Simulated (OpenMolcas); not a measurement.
## How methods differ on SiHCl2F (SMILES F[SiH](Cl)Cl)

SiHCl2F has 5 atoms, charge 0, and is taken as a singlet. SMILES: `F[SiH](Cl)Cl`. The coordinates come from a PBE0-D4/def2-TZVP relaxation.

| atom | x (Å) | y (Å) | z (Å) |
| --- | --- | --- | --- |
| F | 0.0355 | -0.6827 | 1.4669 |
| Si | 0.1157 | -0.0484 | 0.0208 |
| Cl | -0.5119 | 1.8723 | 0.1315 |
| Cl | -1.0928 | -1.1087 | -1.2083 |
| H | 1.5033 | -0.1061 | -0.4524 |

Quantity: the energy change with the Si2–H5 bond stretched from 1.467 to 1.907 Å, in eV. The values are calculated.

| level | kind | program | value (eV) | less CCSD(T)/def2-SVPD | CPU time (all runs) |
| --- | --- | --- | --- | --- | --- |
| HF/def2-SVPD (unrestricted) | Hartree–Fock | OpenMolcas | 1.24 | +0.19 | 46 s |
| BLYP/def2-SVPD (restricted) | GGA | OpenMolcas | 0.92 | -0.13 | 82 s |
| PBE/def2-SVPD (restricted) | GGA | OpenMolcas | 0.91 | -0.14 | 89 s |
| revPBE/def2-SVPD (restricted) | GGA | OpenMolcas | 0.91 | -0.14 | 86 s |
| TPSS/def2-SVPD (restricted) | meta-GGA | OpenMolcas | 1.03 | -0.02 | 98 s |
| r2SCAN/def2-SVPD (restricted) | meta-GGA | OpenMolcas | 1.02 | -0.03 | 92 s |
| MP2/def2-SVPD (restricted) | perturbation theory | OpenMolcas | 1.12 | +0.07 | 39 s |
| CCSD(T)/def2-SVPD (Cholesky decomposition) (restricted) | coupled cluster or CI | OpenMolcas | 1.05 | 0.00 | 13 min |

CCSD(T)/def2-SVPD (Cholesky decomposition) (restricted) is the highest level here, not the true value. The first shape isn't each level's own minimum. The values span 0.91 to 1.24 eV. Times are those of the runs behind each value, whatever else they computed, on shared processors: orders of magnitude only.

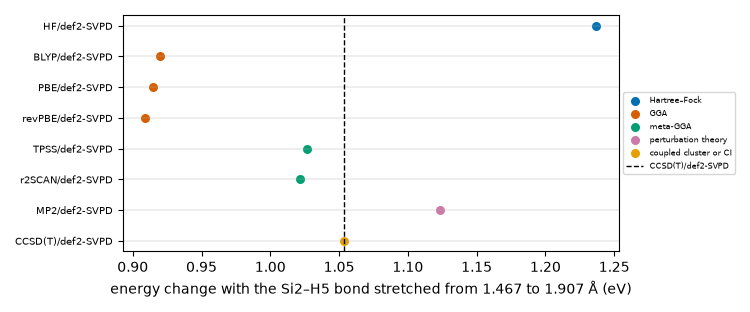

The values of the table, level by level.

Hardware for the timed run behind this: one thread of AMD EPYC 7R43 (Zen 3). The host was shared with other jobs.
